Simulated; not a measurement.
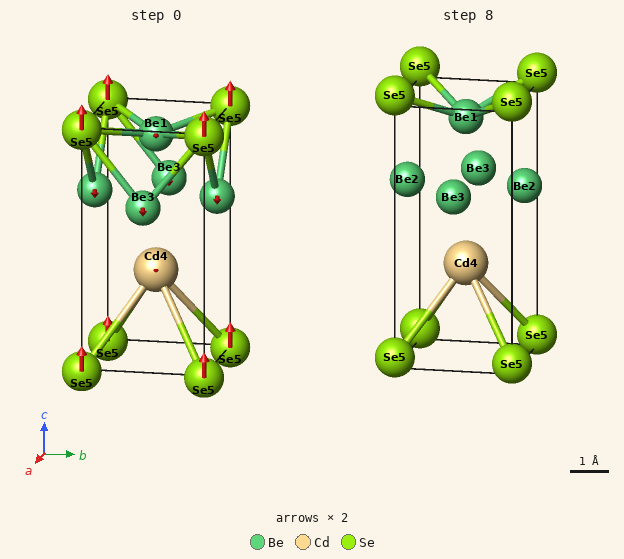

The structure of a crystal of Be3CdSe (a generated structure, set up in P4mm) (coarse preliminary run) before (left) and after (right) a relaxation, at one scale. The red arrows give the displacements (the part carried along by the change of the cell is left out), magnified 2 times.

A ball-and-stick model of the cell of the calculation, seen slightly off an axis.

Computed with DFT PBE, scalar-relativistic, plane waves, PAW.

The input:
```yaml
crystal:
  lattice:
    - [3.3269235931, 0.0, 0.0]
    - [0.0, 3.3269235931, 0.0]
    - [0.0, 0.0, 6.6273968253]
  atoms:
    - { symbol: Be, position: [0.5, 0.5, 0.9255694911] }
    - { symbol: Be, position: [0.5, 0.0, 0.6808085764] }
    - { symbol: Be, position: [0.0, 0.5, 0.6808085764] }
    - { symbol: Cd, position: [0.5, 0.5, 0.3631757639] }
    - { symbol: Se, position: [0.0, 0.0, 0.9916376321] }
basis:
  ecutwfc: 420
kpoints:
  mp_grid: { grid: [6, 6, 4] }
hamiltonian:
  xc: pbe
scf:
  occupations: { method: gaussian, width: 0.1 }
  lower_state_search: "off"
output:
  forces: true
  stress: true
  eigenvalues: true
relax:
  adjacent_minimum: "off"
  f_tol: 0.04
  max_steps: 70
  cell: { stress_tol: 0.4 }
```

Launched with:
```bash
dft run input.yaml --threads 1 --pin off --max-ram 2560MiB --backend cpu --events-out ev --progress --plain --runs-dir out
```

> Describe what moved and what it gained.

The energy falls by 31.2 meV per atom in 7 accepted moves (8 points after the start). Largest force component: 0.29 eV/Å at the start, 0.022 eV/Å at the end. The pressure goes from 0.33 to 0.03 GPa. The SCF was repeated once at an unchanged geometry on a basis and grid sized afresh for the cell, which shifted the energy by less than 0.05 meV per atom at most. The largest move relative to the cell is that of Se5, 0.35 Å along +c. Largest moves by element: Se 0.35 Å, Be 0.12 Å, Cd 0.04 Å. The volume changes by −0.5 %, with a = b 3.327 → 3.186 Å (−4.2 %), c 6.627 → 7.192 Å (+8.5 %). Some distances before and after: Be2–Se5 2.648 → 3.137 Å, Cd4–Se5 3.405 → 3.206 Å, Be1–Se5 2.393 → 2.423 Å. Bond angles that change, for instance: Se5–Be1–Se5 158.9° → 136.7°, Be1–Se5–Be1 158.9° → 136.7°, Be1–Se5–Be1 88.1° → 82.2°. The space group stays P4mm (No. 99).

Time and hardware: the PBE cell relaxation behind this (5 atoms in its input) needed 54 s of wall time on one thread of Intel Xeon at 2.7 GHz, with a peak memory of 0.39 GiB. The host was shared with other jobs. The program was a development build.
